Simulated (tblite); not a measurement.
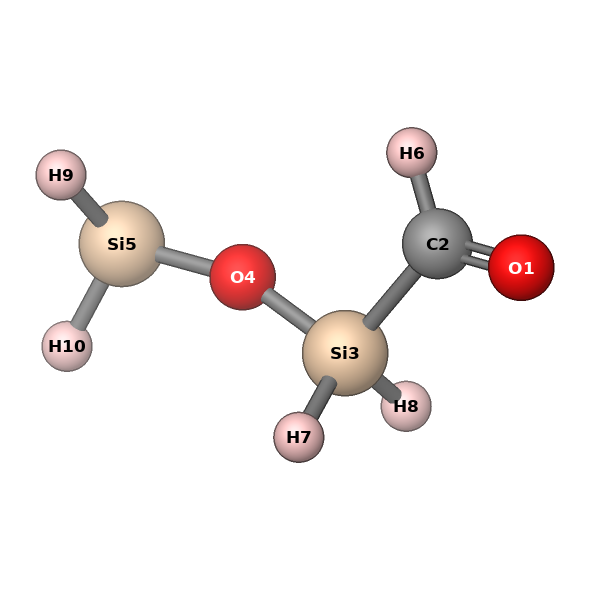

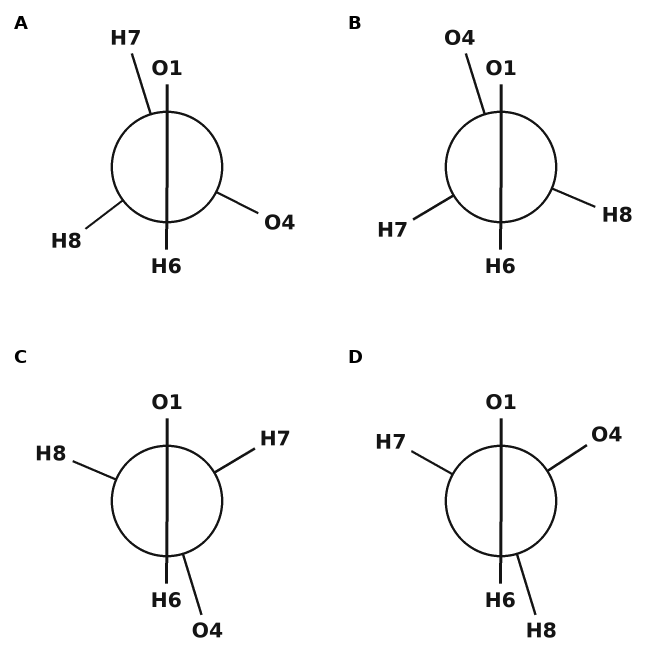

Depth is shown by fading: the farther an atom, the more it takes the colour of the background. Bonds that would overlap in a projection are set slightly apart. Charge 0, doublet. Computed geometry: GFN2-xTB optimisation. A GFN2-xTB frequency run at this geometry shows a minimum.

### Which Newman projection shows the view along C2–Si3, with C2 in front?

C. The torsion angle O1–C2–Si3–O4 is 177°, antiperiplanar (anti).

Cost: the GFN2-xTB harmonic vibrations run behind this (10 atoms in its input) took 0.2 s (wall time) on one thread of Arm Neoverse V2, with a peak memory of 0.18 GiB. The host was shared with other jobs, which can slow a run.
